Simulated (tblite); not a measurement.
# C3H9NO3Si2: geometry relaxation (part 1 of 2)

The run: geometry relaxation of C3H9NO3Si2. Method and program: GFN2-xTB geometry optimisation, gas phase (tblite 0.8.0).

It belongs to a series of runs on one base structure; here: H on C replaced by OCHO.

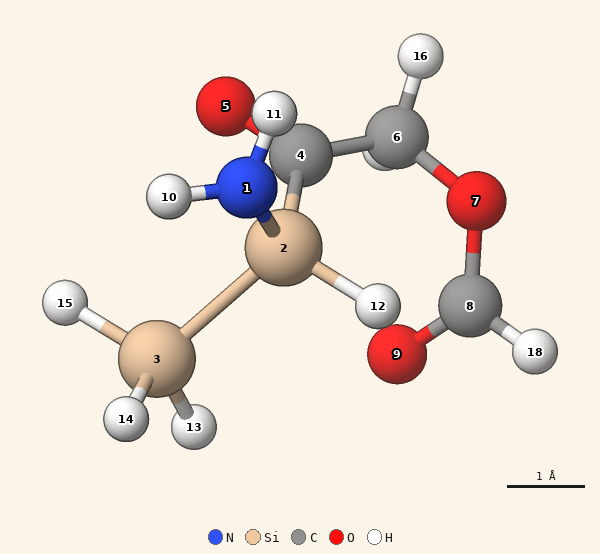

The starting structure (ball-and-stick view, seen at a tilt; atoms are numbered from 1 in the order of the input).

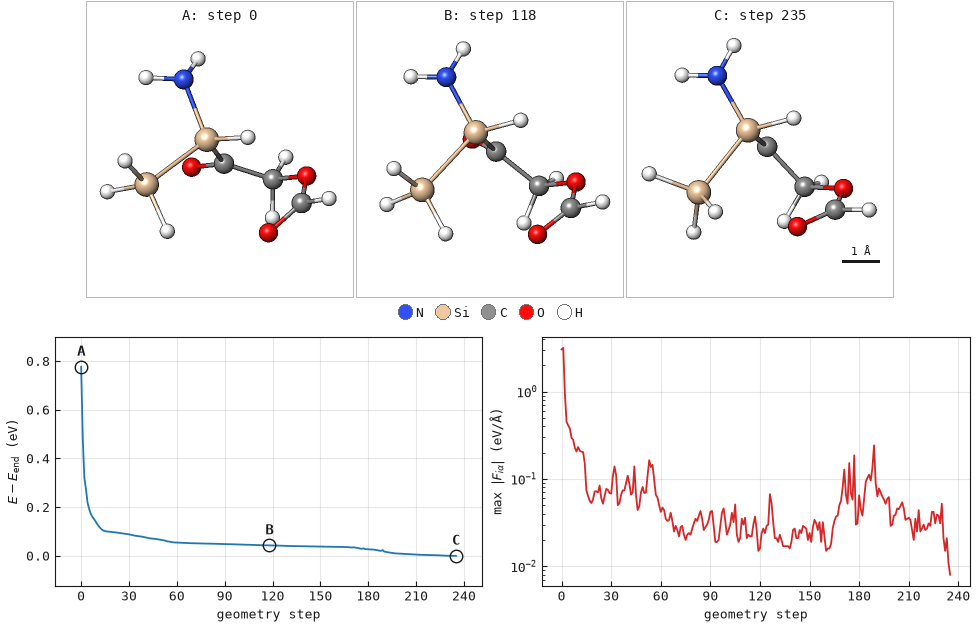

Frames of the relaxation (ball-and-stick view, seen at a tilt) above the curves, on which the letters mark them (steps are counted from 0).

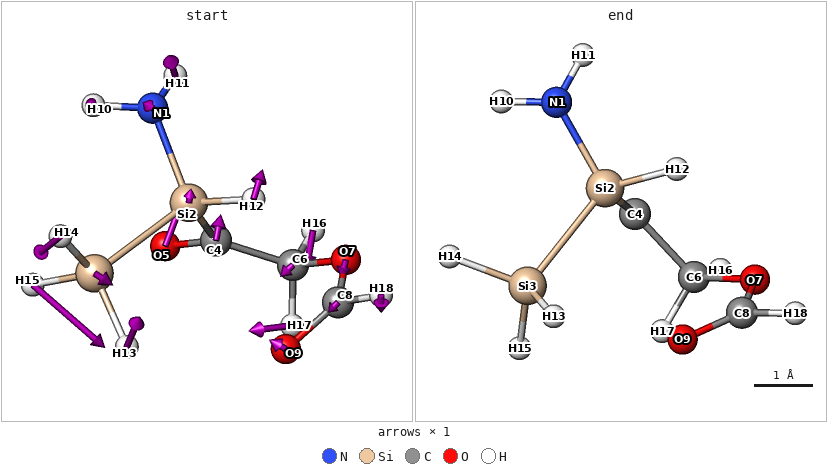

Before (left) and after (right) the relaxation, at one scale (ball-and-stick view, seen at a tilt). The pink arrows give the displacements, at true length. The energy falls by 0.777 eV in 235 geometry steps. The largest force component goes from 3 to 0.008 eV/Å. The largest move after the best rigid fit is that of H15, 1.69 Å. By element the largest moves are H 1.69 Å, O 1.13 Å, C 0.48 Å, Si 0.40 Å, N 0.27 Å. Among the contacts that change: Si2–C4 1.831 → 1.930 Å, C4–C6 1.467 → 1.530 Å, Si2–Si3 2.250 → 2.313 Å, O7–C8 1.371 → 1.314 Å. Among the angles that change: Si3–Si2–H12 108.9° → 120.7°, O7–C8–H18 117.7° → 109.1°, C4–Si2–H12 113.4° → 105.0°. (Atoms are counted from 1 in the order of the input.)

The input and output of the run follow.

## The input
```
{"job": {"kind": "relax", "xc": "GFN2-xTB", "basis": "xTB"}, "charge": 0, "multiplicity": 1}
N     -1.834000     1.714800     0.519800
Si    -0.685600     0.369400     0.388900
Si    -1.938000    -1.499400     0.367600
C      0.340100     0.473400    -1.124600
O     -0.250700     0.426500    -2.182100
C      1.801600     0.589300    -1.160100
O      2.381800     0.566100     0.104100
C      2.273400    -0.534800     0.914800
O      1.685800    -1.601300     0.639000
H     -2.813500     1.447400     0.282400
H     -1.510200     2.597300     0.087000
H      0.107200     0.402600     1.639100
H     -1.048400    -2.634300     0.579600
H     -2.966400    -1.480000     1.404000
H     -2.631200    -1.631800    -0.927700
H      2.090100     1.525900    -1.674000
H      2.247200    -0.235900    -1.767700
H      2.742000    -0.489000     1.898400
```

The first line tells a small driver script what to run in tblite; the rest is the geometry in Å.

Command:
```bash
OMP_NUM_THREADS=1 python <driver script> task.json out
```

## The program's output
```
step      E/eV     max force
  0    -803.85778    3.414
  1    -804.15079    3.890
  2    -804.31348    1.034
  3    -804.36005    0.498
  4    -804.41578    0.453
  5    -804.44106    0.529
  6    -804.46185    0.367
  7    -804.47406    0.304
  8    -804.48349    0.264
  9    -804.49243    0.263
 10    -804.50341    0.243
 11    -804.51259    0.237
 12    -804.52023    0.251
 13    -804.52670    0.234
 14    -804.53099    0.175
 15    -804.53327    0.076
 16    -804.53435    0.083
 17    -804.53510    0.066
 18    -804.53574    0.057
 19    -804.53631    0.058
 20    -804.53693    0.076
 21    -804.53770    0.080
 22    -804.53863    0.084
 23    -804.53956    0.102
 24    -804.54045    0.084
 25    -804.54135    0.067
 26    -804.54239    0.082
 27    -804.54350    0.083
 28    -804.54447    0.084
 29    -804.54534    0.077
 30    -804.54638    0.097
 31    -804.54780    0.124
 32    -804.54948    0.140
 33    -804.55101    0.115
 34    -804.55210    0.064
 35    -804.55292    0.067
 36    -804.55378    0.074
 37    -804.55474    0.077
 38    -804.55577    0.087
 39    -804.55696    0.099
 40    -804.55840    0.118
 41    -804.56001    0.097
 42    -804.56157    0.092
 43    -804.56281    0.092
 44    -804.56328    0.156
 45    -804.56404    0.079
 46    -804.56458    0.057
 47    -804.56581    0.060
 48    -804.56663    0.079
 49    -804.56763    0.086
 50    -804.56844    0.072
 51    -804.56955    0.086
 52    -804.57109    0.119
 53    -804.57297    0.173
 54    -804.57481    0.163
 55    -804.57592    0.170
 56    -804.57736    0.110
 57    -804.57837    0.083
 58    -804.57948    0.092
 59    -804.57980    0.052
 60    -804.58025    0.046
 61    -804.58065    0.053
 62    -804.58103    0.045
 63    -804.58144    0.040
 64    -804.58176    0.038
 65    -804.58200    0.037
 66    -804.58222    0.042
 67    -804.58244    0.034
 68    -804.58265    0.034
 69    -804.58282    0.034
 70    -804.58296    0.033
 71    -804.58309    0.030
 72    -804.58325    0.034
 73    -804.58344    0.040
 74    -804.58361    0.029
 75    -804.58372    0.023
 76    -804.58379    0.024
 77    -804.58387    0.025
 78    -804.58399    0.030
 79    -804.58415    0.037
 80    -804.58431    0.035
 81    -804.58446    0.039
 82    -804.58461    0.037
 83    -804.58482    0.041
 84    -804.58509    0.048
 85    -804.58537    0.049
 86    -804.58560    0.033
 87    -804.58578    0.030
 88    -804.58594    0.031
 89    -804.58611    0.037
 90    -804.58632    0.045
 91    -804.58656    0.048
 92    -804.58679    0.034
 93    -804.58696    0.021
 94    -804.58704    0.020
 95    -804.58711    0.024
 96    -804.58725    0.039
 97    -804.58748    0.048
 98    -804.58778    0.047
 99    -804.58804    0.035
100    -804.58822    0.029
101    -804.58837    0.030
102    -804.58861    0.037
103    -804.58898    0.045
104    -804.58940    0.038
105    -804.58962    0.071
106    -804.58983    0.026
107    -804.58992    0.020
108    -804.59002    0.025
109    -804.59015    0.040
110    -804.59038    0.040
111    -804.59068    0.040
112    -804.59094    0.024
113    -804.59106    0.024
114    -804.59115    0.022
115    -804.59126    0.023
116    -804.59143    0.031
117    -804.59163    0.038
118    -804.59178    0.027
119    -804.59190    0.021
120    -804.59199    0.023
121    -804.59209    0.025
122    -804.59222    0.031
123    -804.59238    0.029
124    -804.59259    0.033
125    -804.59292    0.044
126    -804.59332    0.068
127    -804.59375    0.056
128    -804.59395    0.038
129    -804.59405    0.029
130    -804.59412    0.023
131    -804.59422    0.023
132    -804.59434    0.032
133    -804.59443    0.025
134    -804.59452    0.022
135    -804.59459    0.023
136    -804.59465    0.020
137    -804.59471    0.021
138    -804.59479    0.019
139    -804.59488    0.021
140    -804.59499    0.030
141    -804.59511    0.032
142    -804.59523    0.026
143    -804.59533    0.024
144    -804.59542    0.028
145    -804.59555    0.026
146    -804.59577    0.033
147    -804.59607    0.042
148    -804.59633    0.037
149    -804.59647    0.024
150    -804.59654    0.032
151    -804.59661    0.025
152    -804.59673    0.033
153    -804.59689    0.038
154    -804.59713    0.037
155    -804.59736    0.034
156    -804.59754    0.035
157    -804.59766    0.023
158    -804.59774    0.039
159    -804.59783    0.022
160    -804.59791    0.016
161    -804.59798    0.018
162    -804.59801    0.019
163    -804.59806    0.025
164    -804.59817    0.028
165    -804.59831    0.034
166    -804.59851    0.049
167    -804.59880    0.059
168    -804.59926    0.063
169    -804.59982    0.071
170    -804.60036    0.085
171    -804.59942    0.137
172    -804.60118    0.067
173    -804.60167    0.054
174    -804.60275    0.198
175    -804.60481    0.088
176    -804.60573    0.070
177    -804.60414    0.225
178    -804.60694    0.035
179    -804.60730    0.035
180    -804.60779    0.071
181    -804.60800    0.051
182    -804.60847    0.049
183    -804.60884    0.069
184    -804.60972    0.102
185    -804.61065    0.109
186    -804.61180    0.113
187    -804.61343    0.121
188    -804.61425    0.166
189    -804.61083    0.267
190    -804.61714    0.114
191    -804.61820    0.071
192    -804.61980    0.083
193    -804.62063    0.101
194    -804.62164    0.084
195    -804.62257    0.070
196    -804.62368    0.053
197    -804.62456    0.071
198    -804.62495    0.072
199    -804.62529    0.031
200    -804.62557    0.039
201    -804.62588    0.043
202    -804.62622    0.044
203    -804.62666    0.056
204    -804.62716    0.051
205    -804.62763    0.054
206    -804.62816    0.058
207    -804.62864    0.057
208    -804.62909    0.048
209    -804.62953    0.048
210    -804.62991    0.047
211    -804.63011    0.039
212    -804.63027    0.029
213    -804.63044    0.022
214    -804.63059    0.047
215    -804.63072    0.030
216    -804.63087    0.060
217    -804.63103    0.035
218    -804.63121    0.027
219    -804.63133    0.032
220    -804.63143    0.033
221    -804.63157    0.030
222    -804.63177    0.037
223    -804.63207    0.042
224    -804.63244    0.052
225    -804.63285    0.051
226    -804.63324    0.038
227    -804.63361    0.039
228    -804.63393    0.041
229    -804.63418    0.033
230    -804.63431    0.068
231    -804.63442    0.026
232    -804.63449    0.015
233    -804.63454    0.023
234    -804.63457    0.013
235    -804.63459    0.009
```

## Trajectory as extended XYZ (Å, eV, eV/Å), 12 of the 236 frames kept, from step=0 to step=235
```
18
Properties=species:S:1:pos:R:3:forces:R:3 step=0 energy=-803.85778
N    -1.8340    1.7148    0.5198    0.2950  -0.4610  -0.7150
Si   -0.6856    0.3694    0.3889   -1.3570   0.8720   2.1850
Si   -1.9380   -1.4994    0.3676   -0.2160  -0.7350  -0.4120
C     0.3401    0.4734   -1.1246   -0.1750   0.1490  -1.3480
O    -0.2507    0.4265   -2.1821   -0.5260   0.0210  -0.6700
C     1.8016    0.5893   -1.1601    1.3180  -0.6980  -0.6110
O     2.3818    0.5661    0.1041    0.8210  -1.0290   2.4490
C     2.2734   -0.5348    0.9148   -1.8280  -2.1970  -1.8680
O     1.6858   -1.6013    0.6390    1.4480   3.0420   0.1130
H    -2.8135    1.4474    0.2824    1.2650   0.7900   0.1130
H    -1.5102    2.5973    0.0870   -0.8030  -0.7690   0.3570
H     0.1072    0.4026    1.6391    0.0010   0.3820  -0.1680
H    -1.0484   -2.6343    0.5796   -0.1500  -0.1790   0.0060
H    -2.9664   -1.4800    1.4040   -0.0530   0.0040   0.0570
H    -2.6312   -1.6318   -0.9277    0.0070  -0.0950   0.1610
H     2.0901    1.5259   -1.6740   -0.0160  -0.1800   0.4330
H     2.2472   -0.2359   -1.7677   -0.3690   0.2380   0.1210
H     2.7420   -0.4890    1.8984    0.3390   0.8450  -0.2030
18
Properties=species:S:1:pos:R:3:forces:R:3 step=21 energy=-804.53770
N    -1.8290    1.7199    0.4727   -0.0160   0.0100  -0.0050
Si   -0.7445    0.3748    0.4838   -0.0160   0.0290  -0.0270
Si   -1.9410   -1.5974    0.3635   -0.0040  -0.0130   0.0050
C     0.3124    0.4903   -1.1293    0.0520   0.0090   0.0070
O    -0.2544    0.4907   -2.2006   -0.0120   0.0310   0.0240
C     1.8369    0.5589   -1.1247   -0.0100  -0.0110  -0.0390
O     2.4370    0.5450    0.1665   -0.0390  -0.0620  -0.0320
C     2.2880   -0.5637    0.8640   -0.0140   0.0000   0.0260
O     1.6902   -1.5463    0.5311   -0.0190   0.0020  -0.0450
H    -2.8049    1.5851    0.2708    0.0010  -0.0240  -0.0280
H    -1.5325    2.6135    0.1136    0.0070   0.0000   0.0060
H     0.1298    0.6855    1.6273   -0.0190  -0.0080  -0.0220
H    -1.1459   -2.8056    0.5658    0.0110   0.0280   0.0100
H    -2.9890   -1.5715    1.3955    0.0160  -0.0110  -0.0110
H    -2.6425   -1.7318   -0.9207    0.0240   0.0110   0.0290
H     2.1539    1.4924   -1.5959   -0.0050   0.0150   0.0360
H     2.2187   -0.2780   -1.7230   -0.0300  -0.0160   0.0340
H     2.8081   -0.4554    1.8279    0.0720   0.0110   0.0330
18
Properties=species:S:1:pos:R:3:forces:R:3 step=43 energy=-804.56281
N    -1.9576    1.7264    0.4290   -0.0360  -0.0070  -0.0280
Si   -0.7927    0.4505    0.4919    0.0240   0.0180  -0.0260
Si   -1.8743   -1.5888    0.4046    0.0370   0.0100   0.0100
C     0.2989    0.6279   -1.0901   -0.0460  -0.0390  -0.0700
O    -0.2639    0.8057   -2.1508    0.0030   0.0190   0.0310
C     1.8172    0.5169   -1.1090    0.0050   0.0090  -0.0010
O     2.4569    0.4398    0.1592    0.0310   0.0140   0.0210
C     2.3140   -0.6713    0.8516   -0.0180  -0.0140   0.0190
O     1.6324   -1.6144    0.5692    0.0080   0.0340  -0.0330
H    -2.8360    1.5613   -0.0387    0.0510  -0.0020   0.0370
H    -1.6406    2.6572    0.2007   -0.0220  -0.0010   0.0350
H     0.0511    0.8229    1.6381   -0.0160   0.0080  -0.0220
H    -0.9833   -2.7171    0.6281    0.0490  -0.0570   0.0270
H    -2.9267   -1.6376    1.4238   -0.0270   0.0170   0.0520
H    -2.5562   -1.8130   -0.8731   -0.0130   0.0290  -0.0670
H     2.2275    1.4080   -1.5897    0.0240   0.0000  -0.0200
H     2.0783   -0.3625   -1.7097   -0.0190  -0.0240   0.0110
H     2.9462   -0.6056    1.7532   -0.0360  -0.0150   0.0240
```

Cost: the GFN2-xTB geometry optimisation behind this (18 atoms in its input) took 3.4 s (wall time) on one thread of Arm Neoverse N1, with a peak memory of 0.18 GiB. The host was shared, so the time is rough.
